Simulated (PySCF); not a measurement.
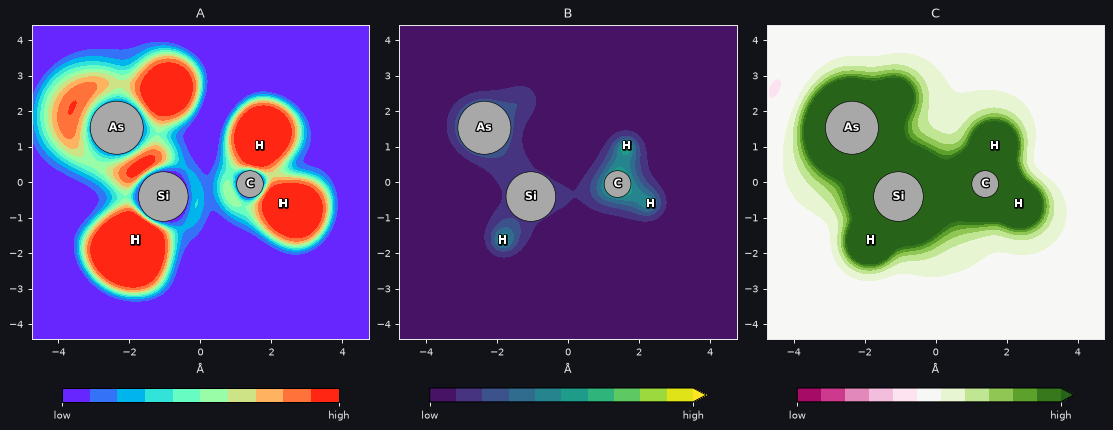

C3H9AsSi (SMILES [AsH2][SiH]1CCC1): 3 fields on the plane of atoms As1, Si2 and H8, with unlabelled colour scales. Grey discs cover the atomic cores.

Geometry: GFN2-xTB.

Computed with CAM-B3LYP/def2-SVPD, SCF density, gas phase (PySCF 2.14.0).

### Which field does each panel show? The fields are: electron density, electron localisation function and electrostatic potential.

Panel A: electron localisation function. Panel B: electron density. Panel C: electrostatic potential (strongly positive close to the atoms and fading to about zero outside). From the grid: Si–As (2.34 Å): ρ is about 0.67 e/Å³ halfway; the ELF peaks at about 0.95 between the atoms (localised, covalent bonding). C–H (1.09 Å): the density is about 2 e/Å³ at the midpoint; the ELF climbs to about 1 towards the hydrogen, as it does in any bond to H (a covalent bond by its length).

The TDDFT CAM-B3LYP/def2-SVPD run behind this (14 atoms in its input) took 66 s on one thread of Arm Neoverse N1, with a peak memory of 0.9 GiB. The host was shared, so the time is rough.
